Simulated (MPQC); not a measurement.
# SiH2OF (SMILES O[SiH]F) at 4 levels

Aim: a comparison of 4 runs (UHF/STO-3G, UHF/3-21G, UHF/def2-SVP, UPBE0/def2-SVP) of SiH2OF. 

The results are computed with MPQC 2.3.1.

### Step 1. Starting point

SiH2OF has 5 atoms, charge 0, and is taken as a doublet. As SMILES, `O[SiH]F`. The coordinates come from a PBE0-D4/def2-TZVP relaxation. This is one conformer, not always the lowest.

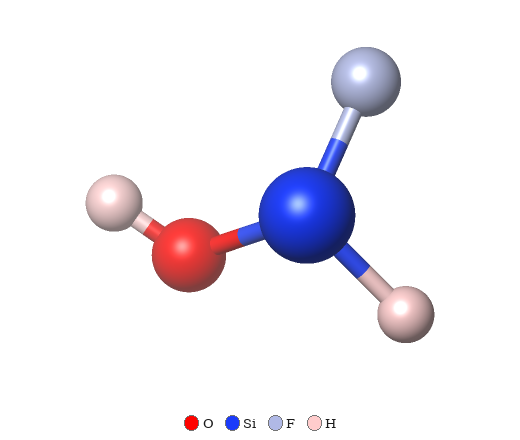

The structure, seen from a chosen angle (oxygen red, silicon blue, fluorine light blue, hydrogen pink).

### Step 2. Energy and gradient at UHF/STO-3G (run 1)

The input, input.in:

```
% emacs should use -*- KeyVal -*- mode
molecule<Molecule>: (
   symmetry = c1
   unit = angstrom
   { atoms geometry } = {
      O  [ -0.615200    -0.884600    -0.276300 ]
      Si [ 0.283900     0.245700     0.493100 ]
      F  [ 0.207000     1.646500    -0.283100 ]
      H  [ -1.564500    -0.765100    -0.338000 ]
      H  [ 1.688800    -0.242600     0.404400 ]
   }
)
basis<GaussianBasisSet>: (
   name = "STO-3G"
   molecule = $:molecule
   basisdir = "."
   puream = yes
)
mpqc: (
   checkpoint = no
   savestate = no
   restart = no
   do_energy = yes
   do_gradient = yes
   optimize = no
   mole<UHF>: (
      molecule = $:molecule
      basis = $:basis
      total_charge = 0
      multiplicity = 2
      memory = 1000000000
      print_evals = yes
      print_npa = yes
      maxiter = 120
      value_accuracy = 1e-08
      guess_wavefunction<UHF>: (
         molecule = $:molecule
         total_charge = 0
         multiplicity = 2
         memory = 1000000000
         value_accuracy = 1e-3
         basis<GaussianBasisSet>: (
            name = "STO-2G"
            molecule = $:molecule
         )
      )
   )
)
```

The basis set STO-3G is read from a file made from the Basis Set Exchange's data (not shown).

Launch:

```console
$ mpqc input.in > input.out
```

Log:

```text
MPQC: Massively Parallel Quantum Chemistry
[...]
      USCF::init: total charge = 0
[...]
      iter     1 energy = -444.4949879966 delta = 4.98973e-01
[...]
  <S^2>      = 0.754679
  total scf energy = -458.6150188413
[...]
Value of the MolecularEnergy: -458.6150188413
  Gradient of the MolecularEnergy:
      1   -0.0231883703
      2    0.0270084967
      3    0.0189719873
      4   -0.0304234104
      5    0.0040805945
      6   -0.0299979552
      7    0.0018419653
      8   -0.0093055574
      9    0.0123247946
     10    0.0247646567
     11   -0.0137530293
     12   -0.0040771979
[...]
      symmetry = c1
[...]
      nbasis = 21
[...]
    nalpha = 17
    nbeta = 16
[...]
```

It took 0.22 s on 1 thread of Arm Neoverse V2, shared host.

### Step 3. Energy and gradient at UHF/3-21G (run 2)

The input, input.in:

```
% FH2OSi
molecule<Molecule>: (
  symmetry = c1
  unit = angstrom
  { atoms geometry } = {
    O  [ -0.615200 -0.884600 -0.276300 ]
    Si [ 0.283900 0.245700 0.493100 ]
    F  [ 0.207000 1.646500 -0.283100 ]
    H  [ -1.564500 -0.765100 -0.338000 ]
    H  [ 1.688800 -0.242600 0.404400 ]
  }
)
basis<GaussianBasisSet>: (
  name = "3-21G"
  molecule = $:molecule
  basisdir = "."
  puream = yes
)
mpqc: (
  checkpoint = no
  savestate = no
  restart = no
  do_energy = yes
  do_gradient = yes
  optimize = no
  mole<UHF>: (
    molecule = $:molecule
    basis = $:basis
    total_charge = 0
    multiplicity = 2
    memory = 1000000000
    print_evals = yes
    print_npa = yes
    maxiter = 120
    value_accuracy = 1e-08
    guess_wavefunction<ExtendedHuckelWfn>: (
      molecule = $:molecule
      total_charge = 0
      multiplicity = 2
      basis<GaussianBasisSet>: (
        name = "STO-3G"
        molecule = $:molecule
      )
    )
  )
)
```

The basis set 3-21G is read from a file made from the Basis Set Exchange's data (not shown).

Launch:

```console
$ mpqc input.in > input.out
```

Log:

```text
MPQC: Massively Parallel Quantum Chemistry
[...]
  USCF::init: total charge = 0
[...]
  iter     1 energy = -444.8971068119 delta = 2.39143e-01
[...]
  <S^2>      = 0.753202
  total scf energy = -461.9588893269
[...]
Value of the MolecularEnergy: -461.9588893269
  Gradient of the MolecularEnergy:
      1    0.0172522662
      2    0.0056569049
      3    0.0066938567
      4   -0.0316581405
      5    0.0089720975
      6   -0.0191087717
      7    0.0045100513
      8   -0.0218069432
      9    0.0115656968
     10    0.0065340129
     11    0.0086385604
     12    0.0051604274
[...]
      symmetry = c1
[...]
      nbasis = 35
[...]
    nalpha = 17
    nbeta = 16
[...]
```

It took 0.76 s on 1 thread of Arm Neoverse V2, shared host.

### Step 4. Energy and gradient at UHF/def2-SVP (run 3)

The input, run.in:

```
% emacs should use -*- KeyVal -*- mode
molecule<Molecule>: (
  symmetry = c1
  unit = angstrom
  { atoms geometry } = {
    O  [ -0.615200 -0.884600 -0.276300 ]
    Si [ 0.283900 0.245700 0.493100 ]
    F  [ 0.207000 1.646500 -0.283100 ]
    H  [ -1.564500 -0.765100 -0.338000 ]
    H  [ 1.688800 -0.242600 0.404400 ]
  }
)
basis<GaussianBasisSet>: (
  name = "def2-SVP"
  molecule = $:molecule
  basisdir = "."
  puream = yes
)
mpqc: (
  checkpoint = no
  savestate = no
  restart = no
  do_energy = yes
  do_gradient = yes
  optimize = no
  mole<UHF>: (
    molecule = $:molecule
    basis = $:basis
    total_charge = 0
    multiplicity = 2
    memory = 1000000000
    print_evals = yes
    print_npa = yes
    maxiter = 120
    value_accuracy = 1e-08
    guess_wavefunction<ExtendedHuckelWfn>: (
      molecule = $:molecule
      total_charge = 0
      multiplicity = 2
      basis<GaussianBasisSet>: (
        name = "STO-3G"
        molecule = $:molecule
      )
    )
  )
)
```

The basis set def2-SVP is read from a file made from the Basis Set Exchange's data (not shown).

Launch:

```console
$ mpqc run.in > run.out
```

Log:

```text
MPQC: Massively Parallel Quantum Chemistry
[...]
  USCF::init: total charge = 0
[...]
  iter     1 energy = -446.7746471993 delta = 1.57168e-01
[...]
  <S^2>      = 0.753497
  total scf energy = -464.2213081946
[...]
Value of the MolecularEnergy: -464.2213081946
  Gradient of the MolecularEnergy:
      1    0.0202392159
      2   -0.0034222935
      3    0.0010418737
      4   -0.0115988264
      5    0.0090949108
      6   -0.0018685448
      7    0.0020262221
      8   -0.0064165396
      9    0.0034456775
     10   -0.0150294906
     11    0.0035632121
     12    0.0000490687
[...]
      symmetry = c1
[...]
      nbasis = 56
[...]
    nalpha = 17
    nbeta = 16
[...]
```

Run time: 4.2 s. Hardware: 1 thread of Arm Neoverse V2, shared host; peak memory 0.22 GiB.

### Step 5. Energy and forces at UPBE0/def2-SVP (run 4)

The input, input.in:

```
% FH2OSi
molecule<Molecule>: (
   symmetry = c1
   unit = bohr
   { atoms geometry } = {
      O  [ -1.16255951    -1.67165173    -0.52213133 ]
      Si [ 0.53649325     0.46430571     0.93182395 ]
      F  [ 0.39117331     3.11143406    -0.53498147 ]
      H  [ -2.95647652    -1.44582946    -0.63872743 ]
      H  [ 3.19136948    -0.45844756     0.76420524 ]
   }
)
basis<GaussianBasisSet>: (
   name = "def2-SVP"
   molecule = $:molecule
   basisdir = "."
   puream = yes
)
mpqc: (
   checkpoint = no
   savestate = no
   restart = no
   do_energy = yes
   do_gradient = yes
   optimize = no
   mole<UKS>: (
      molecule = $:molecule
      basis = $:basis
      total_charge = 0
      multiplicity = 2
      memory = 1000000000
      print_evals = yes
      print_npa = yes
      maxiter = 120
      value_accuracy = 1e-08
      functional<SumDenFunctional>: (
         a0 = 0.25
         coefs = [ 0.75 1 ]
         funcs: [ <PBEXFunctional>: () <PBECFunctional>: () ]
      )
      integrator<RadialAngularIntegrator>: ( grid = xfine )
      guess_wavefunction<ExtendedHuckelWfn>: (
         molecule = $:molecule
         total_charge = 0
         multiplicity = 2
         basis<GaussianBasisSet>: (
            name = "STO-3G"
            molecule = $:molecule
         )
      )
   )
)
```

The basis set def2-SVP is read from a file made from the Basis Set Exchange's data (not shown).

Launch:

```console
$ mpqc input.in > input.out
```

Log:

```text
MPQC: Massively Parallel Quantum Chemistry
[...]
  USCF::init: total charge = 0
[...]
  Integrated electron density error = 0.000964275367
  iter     1 energy = -448.2497798836 delta = 1.57168e-01
  Integrated electron density error = 0.001272741992
  iter     2 energy = -463.9340902067 delta = 8.45744e-02
[...]
  Integrated electron density error = -0.000003729242
  iter    22 energy = -465.2740358706 delta = 1.79524e-08
  Integrated electron density error = -0.000003729242
  iter    23 energy = -465.2740358706 delta = 1.18885e-08
  Integrated electron density error = -0.000003729242
  iter    24 energy = -465.2740358707 delta = 1.63941e-08
[...]
  <S^2>      = 0.751612
  total scf energy = -465.2740358707
[...]
  Integrated electron density error = -0.000003730062
  Total Gradient:
[...]
Value of the MolecularEnergy: -465.2740358707
  Gradient of the MolecularEnergy:
      1    0.0041113950
      2    0.0085623827
      3    0.0054174996
      4   -0.0063745362
      5    0.0068760890
      6   -0.0137313077
      7    0.0012956644
      8   -0.0162763622
      9    0.0086477836
     10    0.0032884018
     11   -0.0000972343
     12    0.0002270136
[...]
        symmetry = c1
[...]
        nbasis = 56
[...]
      nalpha = 17
      nbeta = 16
[...]
```

Run time: 36 s. Hardware: 1 thread of Arm Neoverse V2, shared host; peak memory 0.23 GiB.

### Step 6. The series

| run | level | starting guess | integration grid | energy (Eh) | ⟨S²⟩ | largest force (eV/Å) | wall time |
| --- | --- | --- | --- | --- | --- | --- | --- |
| 1 | UHF/STO-3G | STO-2G | – | -458.615019 | 0.755 | 2.207 | 0.22 s |
| 2 | UHF/3-21G | huckel STO-3G | – | -461.958889 | 0.753 | 1.957 | 0.76 s |
| 3 | UHF/def2-SVP | huckel STO-3G | – | -464.221308 | 0.753 | 1.057 | 4.2 s |
| 4 | UPBE0/def2-SVP | huckel STO-3G | xfine | -465.274036 | 0.752 | 0.950 | 36 s |

### Step 7. Summary of results

```
                       quantity          value
            run 4: total energy  -465.27404 Eh
                    run 4: ⟨S²⟩          0.752
run 4: largest force on an atom     0.950 eV/Å
```

What this shows: In run 1 the basis is minimal, so the values are rough. All runs together took 41 s, the longest 36 s.
